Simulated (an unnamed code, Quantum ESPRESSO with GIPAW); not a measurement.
# From a model of Na₁₂Si₂P₂O₁₅ glass to its ²³Na spectrum

The model of phosphosilicate glass has 31 atoms (Na₁₂Si₂P₂O₁₅). It was melted and quenched by classical molecular dynamics and then relaxed with PBE. GIPAW shieldings (PBE, Quantum ESPRESSO) of its 12 Na atoms became shifts by a line fitted to 5 measured values of crystals (zero: Na⁺ in water), with a scatter of 2.9 ppm, and field gradients by the unnamed code gave the quadrupolar shapes. The spectrum is drawn for fast spinning at 14.1 T, each atom's line broadened by 5 ppm. The legend counts the atoms of each kind, where the number in square brackets is that of bonded anions.

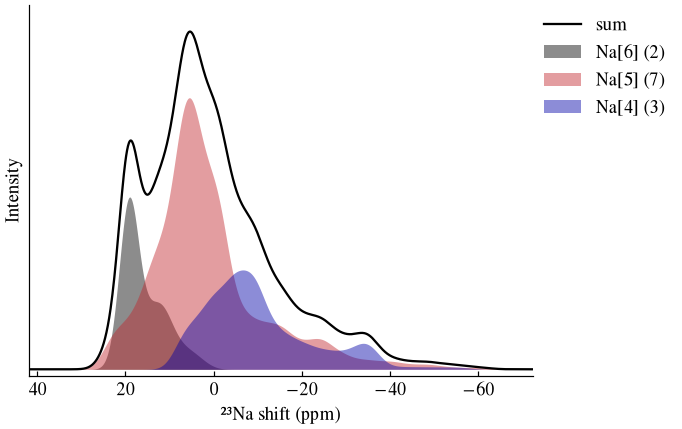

On average the isotropic shift is 20.9 ppm for Na[6], 16.5 ppm for Na[5] and 6.7 ppm for Na[4]. Each atom has its own shift. A real glass has so many that they merge into a smooth band; with 12 atoms single humps mean little. At 14.1 T the second-order quadrupolar effect moves the lines to the right of these isotropic shifts, by 14 ppm on average, and gives them a tail; both fall with the square of the field. With so few atoms and so fast a quench the model tells how the surroundings show in the spectrum, not how common each is in a real glass.

Unless a measurement is named, the values are calculated.

Wall times in the study that this comes from, which may hold more runs than are used here (PBE, Na12Si2P2O15, 31 atoms, k-mesh 2×2×2), on shared hosts:

| program | run | cutoff | hardware | wall time |
| --- | --- | --- | --- | --- |
| unnamed code | cell relaxation | 420 eV | 8 threads of Arm Neoverse V1 | 73 s |
| unnamed code | SCF and fields at the nuclei | 420 eV | 8 threads of Arm Neoverse V1 | 8.5 s |

Each time is that of one step. Some steps read the files of earlier runs, which need not all be listed here.

[This study's Quantum ESPRESSO runs used a patched development version (8.0dev).]
